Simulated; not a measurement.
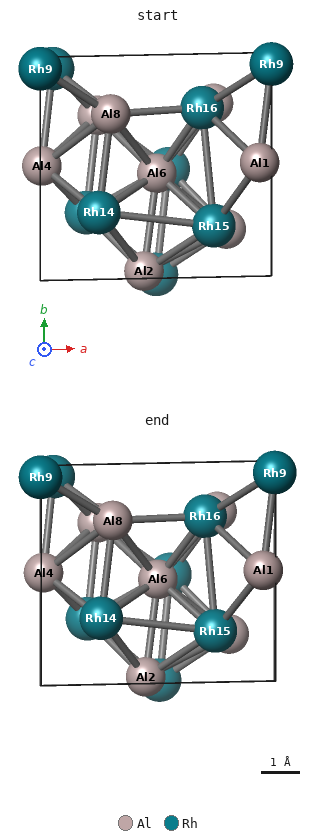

The structure of crystalline AlRh (a generated structure, set up in P-1) (coarse preliminary run) before (top) and after (bottom) a relaxation, at one scale.

A ball-and-stick model of the cell of the calculation, seen along the c axis.

Case: elements placed on the bcc lattice with like neighbours, relaxed further on a centred mesh.

Computed with DFT PBE, scalar-relativistic, plane waves, PAW. Settings: plane-wave cutoff 420 eV; k-point mesh 4 × 4 × 4; occupations gaussian; smearing width 0.1 eV; no spin polarisation; cell and atoms relaxed; force threshold 0.04 eV/Å; at most 25 steps.

### Summarise the run.

The largest moves relative to the cell, 0.054 Å, are those of Rh atoms. Largest moves by element: Rh 0.054 Å, Al 0.042 Å. The volume changes by −0.1 %, with a 6.243 → 6.323 Å (+1.3 %), b 6.032 → 5.945 Å (−1.5 %), c 6.066 → 6.074 Å (+0.1 %), β 91.0° → 90.5°. Near-neighbour distances that change, for instance: Rh–Rh 3.195 → 3.302 Å, Rh–Rh 3.200 → 3.106 Å, Rh–Rh 2.856 → 2.910 Å, Al–Al 2.882 → 2.919 Å. The space group stays P-1 (No. 2). The energy falls by 2.7 meV per atom in 3 accepted moves (4 points after the start). The largest force component goes from 0.18 to 0.027 eV/Å. The pressure goes from −0.03 to 0.10 GPa. The SCF was repeated once at an unchanged geometry on a basis and grid sized afresh for the cell, which shifted the energy by less than 0.05 meV per atom at most.

Run time: the PBE cell relaxation behind this (16 atoms in its input) took 2.1 min (wall time) on 4 threads of Arm Neoverse V1, with a peak memory of 1.1 GiB. Command: `dft run input.yaml --threads 4 --pin off --max-ram 9216MiB --backend cpu --events-out ev --progress --plain --runs-dir out`. The host was shared with other jobs. The program was a development build.
